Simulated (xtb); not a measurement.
Run report: C2H5F2GaN, geometry relaxation (part 1 of 4)

- system: C2H5F2GaN, multiplicity 2, SMILES [CH2][N](C)[Ga]([F])[F]
- method: GFN1-xTB (xtb 6.7.1)

The geometry comes from this level: PBE0-D4/def2-TZVP.

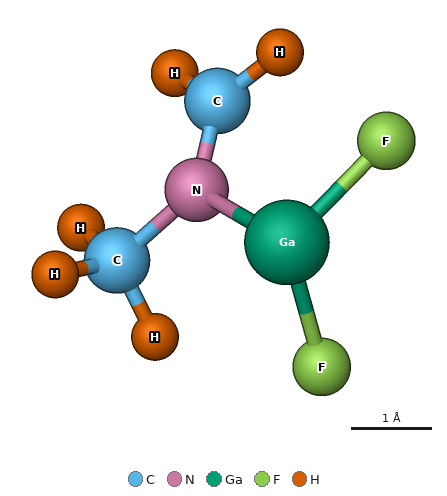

*The input geometry (ball-and-stick view, seen at a tilt). Sticks mark near contacts.*

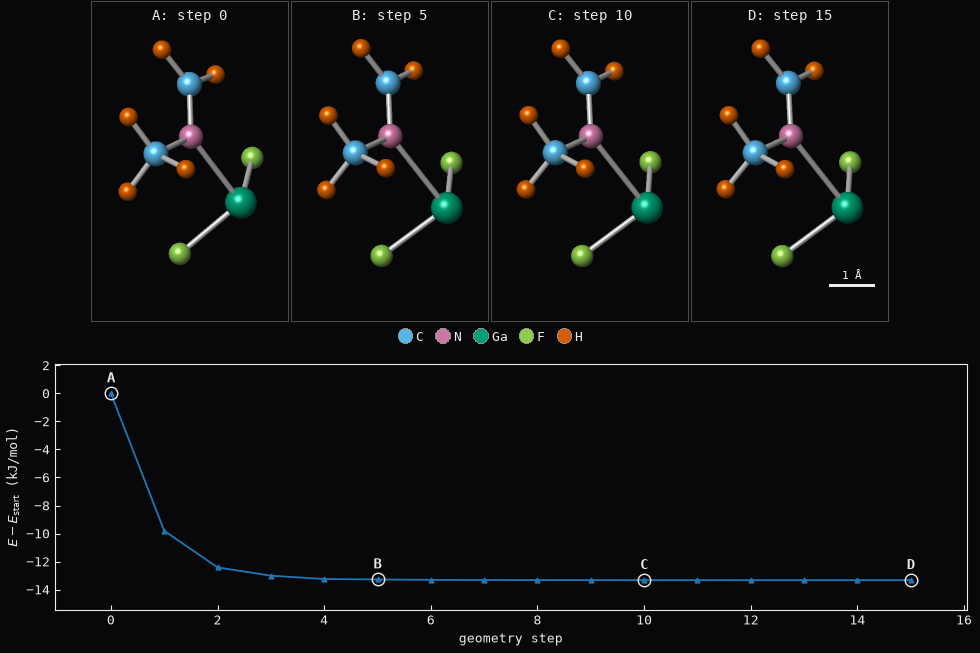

*Frames of the relaxation (ball-and-stick view, seen at a tilt) above the curves, on which the letters mark them (steps are counted from 0).*

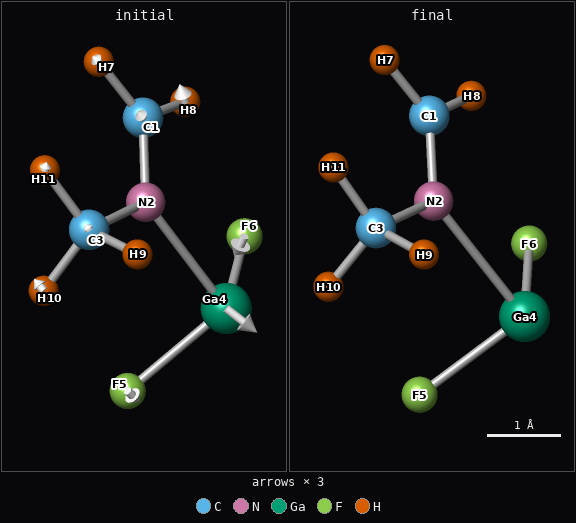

*Before (left) and after (right) the relaxation, at one scale (ball-and-stick view, seen at a tilt). The white arrows give the displacements, magnified 3 times.*

The atom that moves furthest after the best rigid fit is Ga4 (0.18 Å). By element the largest moves are Ga 0.18 Å, F 0.14 Å, H 0.10 Å, C 0.05 Å, N 0.02 Å. Among the contacts that change: N2–Ga4 2.099 → 2.284 Å, Ga4–F5 1.788 → 1.823 Å, Ga4–F6 1.793 → 1.827 Å. Among the angles that change: F5–Ga4–F6 114.0° → 106.3°, N2–Ga4–F6 94.0° → 90.3°, N2–Ga4–F5 94.4° → 90.9°. Over 15 geometry steps the energy falls by 13.3 kJ/mol. (Atoms are counted from 1 in the order of the input.)

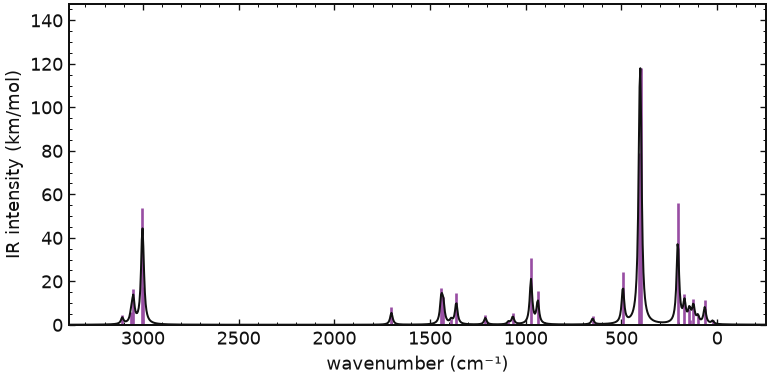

*Harmonic infrared spectrum, unscaled: sticks (degenerate modes added up, dark ones marked on the axis) with a Lorentzian envelope of 16 cm⁻¹ full width, scaled to the tallest stick.*

27 modes from 24 to 3108 cm⁻¹, none imaginary. The strongest line is at 401 cm⁻¹ (118 km/mol).

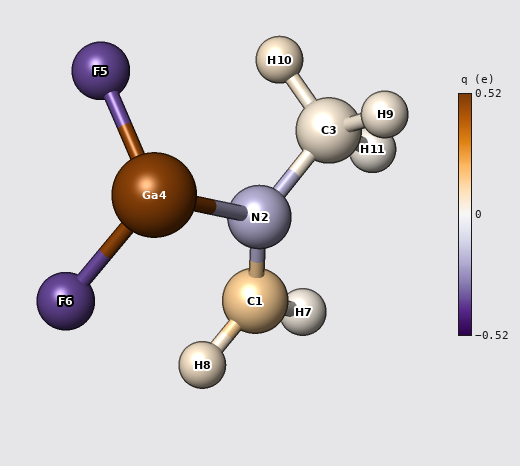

*Mulliken charges, as the colour of each atom (ball-and-stick view, seen at a tilt; atoms are numbered from 1 in the order of the input).*

By element: C +0.05 to +0.15, N −0.19, Ga +0.50, F −0.37 and H +0.03 to +0.07 e.

The input that produced these results follows, with the program's output.

The input (geom.xyz):
```
11
start
C     -0.94780000    -0.91980000     0.48300000
N     -0.04770000    -0.07300000     0.22780000
C      1.32500000    -0.46770000     0.00990000
Ga    -0.56660000     1.94560000    -0.02350000
F      0.21300000     2.08840000    -1.62650000
F     -2.32760000     1.61400000    -0.09580000
H     -0.71900000    -1.98380000     0.56820000
H     -1.96910000    -0.56820000     0.60430000
H      1.95900000     0.01950000     0.75370000
H      1.62990000    -0.10380000    -0.97300000
H      1.45080000    -1.55140000     0.07190000
```

Launched with:
```bash
xtb geom.xyz --gfn1 --ohess vtight --uhf 1 -P 1 | tee geom.out
```

Log:
```
* xtb version 6.7.1
   ID    Z sym.   atoms
    1    6 C      1, 3
    2    7 N      2
    3   31 Ga     4
    4    9 F      5, 6
    5    1 H      7-11

           -------------------------------------------------
          |                Calculation Setup                |
           -------------------------------------------------

          program call               : xtb geom.xyz --gfn1 --ohess vtight --uhf 1 -P 1
          coordinate file            : geom.xyz
          omp threads                :                     1

########################################################################
[WARNING] Please study the warnings concerning your input carefully
-1- prog_main_parseArguments: The use of '--gfn1' is discouraged, please use '--gfn 1' next time
########################################################################

           -------------------------------------------------
          |                 G F N 1 - x T B                 |
           -------------------------------------------------

      * Hamiltonian:
        H0-scaling (s, p, d)           1.850000    2.250000    2.000000
        zeta-weighting                 0.000000
      * Dispersion:
        s8                             2.400000
        a1                             0.630000
        a2                             5.000000
        s9                             0.000000
      * Repulsion:
        kExp                           1.500000
        rExp                           1.000000
      * Coulomb:
        alpha                          2.000000
        third order                    atomic
        anisotropic                    false
      * Halogen bond correction:
        rad-scale                      1.300000
        damping                        0.440000

          ...................................................
          :                      SETUP                      :
          :.................................................:
          :  # basis functions                  40          :
          :  # atomic orbitals                  39          :
          :  # shells                           23          :
          :  # electrons                        35          :
          :  # halogen bonds                     0          :
          :  max. iterations                   250          :
          :  Hamiltonian                  GFN1-xTB          :
          :  restarted?                      false          :
          :  GBSA solvation                  false          :
          :  PC potential                    false          :
          :  electronic temp.          300.0000000     K    :
          :  accuracy                    1.0000000          :
          :  -> integral cutoff          0.2500000E+02      :
          :  -> integral neglect         0.1000000E-07      :
          :  -> SCF convergence          0.1000000E-05 Eh   :
          :  -> wf. convergence          0.2000000E-04 e    :
          :  Broyden damping             0.4000000          :
          :  net charge                          0          :
          :  unpaired electrons                  1          :
          ...................................................

 iter      E             dE          RMSdq      gap      omega  full diag
   1    -21.7892743 -0.217893E+02  0.655E+00    3.28       0.0  T
   2    -21.8743903 -0.851160E-01  0.400E+00    0.89       1.0  T
   3    -21.8724349  0.195540E-02  0.148E+00    1.05       1.0  T
   4    -21.8767972 -0.436234E-02  0.192E-01    1.11       1.0  T
   5    -21.8771330 -0.335805E-03  0.427E-02    1.04       1.0  T
   6    -21.8771421 -0.908254E-05  0.607E-03    1.04       5.0  T
   7    -21.8771424 -0.281161E-06  0.117E-03    1.04      25.8  T
   8    -21.8771424 -0.102120E-07  0.208E-04    1.04     144.6  T
   9    -21.8771424 -0.163048E-09  0.500E-05    1.04     603.5  T
  10    -21.8771424 -0.113047E-10  0.224E-05    1.04    1348.4  T

   *** convergence criteria satisfied after 10 iterations ***

         #    Occupation            Energy/Eh            Energy/eV
      -------------------------------------------------------------
         1        2.0000           -0.8024296             -21.8352
       ...           ...                  ...                  ...
        12        2.0000           -0.4757855             -12.9468
        13        2.0000           -0.4692410             -12.7687
        14        2.0000           -0.4686973             -12.7539
        15        2.0000           -0.4594138             -12.5013
        16        2.0000           -0.4559666             -12.4075
        17        2.0000           -0.4551357             -12.3849
        18        1.0000           -0.3425023              -9.3200 (HOMO)
        19                         -0.3044190              -8.2837 (LUMO)
        20                         -0.1612025              -4.3865
        21                         -0.1445463              -3.9333
        22                         -0.1154744              -3.1422
        23                         -0.1031003              -2.8055
       ...                                ...                  ...
        39                          0.5594957              15.2247
      -------------------------------------------------------------
                  HL-Gap            0.0380833 Eh            1.0363 eV
             Fermi-level           -0.3611398 Eh           -9.8271 eV

 SCC (total)                   0 d,  0 h,  0 min,  0.009 sec
 SCC setup                      ...        0 min,  0.000 sec (  0.872%)
 Dispersion                     ...        0 min,  0.000 sec (  0.402%)
 classical contributions        ...        0 min,  0.000 sec (  0.107%)
 integral evaluation            ...        0 min,  0.002 sec ( 22.142%)
 iterations                     ...        0 min,  0.003 sec ( 34.911%)
 molecular gradient             ...        0 min,  0.003 sec ( 39.666%)
 printout                       ...        0 min,  0.000 sec (  1.728%)

         :::::::::::::::::::::::::::::::::::::::::::::::::::::
         ::                     SUMMARY                     ::
         :::::::::::::::::::::::::::::::::::::::::::::::::::::
         :: total energy             -21.738132463252 Eh    ::
         :: gradient norm              0.032657432715 Eh/a0 ::
         :: HOMO-LUMO gap              1.036299942965 eV    ::
         ::.................................................::
         :: SCC energy               -21.877142414528 Eh    ::
         :: -> electrostatic           0.076626667878 Eh    ::
         :: repulsion energy           0.142409614098 Eh    ::
         :: dispersion energy         -0.003399662822 Eh    ::
         :: halogen bond corr.         0.000000000000 Eh    ::
         :: add. restraining           0.000000000000 Eh    ::
         :: total charge               0.000000000000 e     ::
         :::::::::::::::::::::::::::::::::::::::::::::::::::::

      -----------------------------------------------------------
     |                   =====================                   |
     |                        A N C O P T                        |
     |                   =====================                   |
     |               Approximate Normal Coordinate               |
     |                Rational Function Optimizer                |
      -----------------------------------------------------------

          ...................................................
          :                      SETUP                      :
          :.................................................:
          :   optimization level         verytight          :
          :   max. optcycles                   220          :
          :   ANC micro-cycles                  20          :
          :   degrees of freedom                27          :
          :.................................................:
          :   RF solver                   davidson          :
          :   write xtbopt.log                true          :
          :   linear?                        false          :
          :   energy convergence         0.1000000E-06 Eh   :
          :   grad. convergence          0.2000000E-03 Eh/α :
          :   maximum RF displ.          1.0000000          :
          :   Hlow (freq-cutoff)         0.1000000E-01      :
          :   Hmax (freq-cutoff)         5.0000000          :
          :   S6 in model hess.         20.0000000          :
          ...................................................

generating ANC from exact Hessian ...
Using Lindh-Hessian (1995)
 Shifting diagonal of input Hessian by    9.2372724500430770E-003
 Lowest  eigenvalues of input Hessian
    0.000000    0.000000    0.000000    0.000000    0.000000    0.000000
    0.010000    0.013350    0.014339    0.017301    0.018120    0.020783
    0.027719    0.038110    0.057191    0.074739    0.088784    0.100081
 Highest eigenvalues
    1.009789    1.113930    1.158525    1.209587    1.482816    2.074934

........................................................................
.............................. CYCLE    1 ..............................
........................................................................

 iter      E             dE          RMSdq      gap      omega  full diag
   1    -21.8771424 -0.218771E+02  0.422E-06    1.04       0.0  T
   2    -21.8771424 -0.255795E-12  0.156E-06    1.04   19273.2  T
   3    -21.8771424 -0.710543E-13  0.830E-07    1.04   36311.9  T
     SCC iter.                  ...        0 min,  0.001 sec
     gradient                   ...        0 min,  0.003 sec
 * total energy  :   -21.7381325 Eh     change       -0.9698908E-12 Eh
   gradient norm :     0.0326574 Eh/α   predicted     0.0000000E+00 (-100.00%)
   displ. norm   :     0.2480242 α      lambda       -0.5711575E-02
   maximum displ.:     0.1258924 α      in ANC's #9, #15, #8, ...

........................................................................
.............................. CYCLE    2 ..............................
........................................................................

 iter      E             dE          RMSdq      gap      omega  full diag
   1    -21.8788291 -0.218788E+02  0.120E-01    1.41       0.0  T
   2    -21.8788684 -0.392315E-04  0.661E-02    1.46       1.0  T
   3    -21.8788693 -0.979289E-06  0.241E-02    1.48       1.3  T
   4    -21.8788700 -0.646107E-06  0.259E-03    1.48      11.7  T
   5    -21.8788700 -0.579848E-07  0.129E-03    1.48      23.3  T
   6    -21.8788700 -0.690947E-08  0.339E-04    1.47      89.1  T
   7    -21.8788700 -0.107492E-08  0.492E-05    1.47     613.2  T
   8    -21.8788700 -0.891021E-11  0.131E-05    1.47    2297.5  T
     SCC iter.                  ...        0 min,  0.002 sec
     gradient                   ...        0 min,  0.003 sec
 * total energy  :   -21.7418686 Eh     change       -0.3736119E-02 Eh
   gradient norm :     0.0149617 Eh/α   predicted    -0.3031459E-02 ( -18.86%)
   displ. norm   :     0.2040615 α      lambda       -0.1637600E-02
   maximum displ.:     0.1012985 α      in ANC's #4, #15, #9, ...

........................................................................
.............................. CYCLE    3 ..............................
........................................................................

 iter      E             dE          RMSdq      gap      omega  full diag
   1    -21.8796165 -0.218796E+02  0.897E-02    1.60       0.0  T
   2    -21.8796445 -0.279776E-04  0.481E-02    1.64       1.0  T
   3    -21.8796455 -0.101466E-05  0.232E-02    1.65       1.3  T
   4    -21.8796462 -0.734499E-06  0.384E-03    1.65       7.8  T
   5    -21.8796463 -0.685765E-07  0.876E-04    1.65      34.4  T
   6    -21.8796463 -0.506453E-08  0.424E-04    1.65      71.1  T
   7    -21.8796463 -0.784173E-09  0.247E-05    1.65    1222.6  T
   8    -21.8796463 -0.191136E-11  0.871E-06    1.65    3461.0  T
     SCC iter.                  ...        0 min,  0.002 sec
     gradient                   ...        0 min,  0.003 sec
 * total energy  :   -21.7428614 Eh     change       -0.9927749E-03 Eh
   gradient norm :     0.0082635 Eh/α   predicted    -0.8528974E-03 ( -14.09%)
   displ. norm   :     0.1780582 α      lambda       -0.5617858E-03
   maximum displ.:     0.1310416 α      in ANC's #4, #5, #15, ...

........................................................................
.............................. CYCLE    4 ..............................
........................................................................

 iter      E             dE          RMSdq      gap      omega  full diag
   1    -21.8800602 -0.218801E+02  0.569E-02    1.69       0.0  T
   2    -21.8800755 -0.152927E-04  0.275E-02    1.71       1.1  T
   3    -21.8800771 -0.163116E-05  0.157E-02    1.71       1.9  T
   4    -21.8800773 -0.166532E-06  0.239E-03    1.71      12.6  T
   5    -21.8800773 -0.289378E-07  0.678E-04    1.71      44.4  T
   6    -21.8800773 -0.229249E-08  0.270E-04    1.71     111.5  T
   7    -21.8800773 -0.314397E-09  0.140E-05    1.71    2156.5  T
   8    -21.8800773 -0.127898E-11  0.519E-06    1.71    5809.9  T
     SCC iter.                  ...        0 min,  0.002 sec
     gradient                   ...        0 min,  0.003 sec
 * total energy  :   -21.7430867 Eh     change       -0.2253459E-03 Eh
   gradient norm :     0.0045314 Eh/α   predicted    -0.2897992E-03 (  28.60%)
   displ. norm   :     0.0728722 α      lambda       -0.1706751E-03
   maximum displ.:     0.0458807 α      in ANC's #7, #5, #4, ...
```

Cost: the xtb run behind this (11 atoms in its input) took 0.61 s of wall time on one thread of Arm Neoverse V1. The host was shared, so the time is rough.
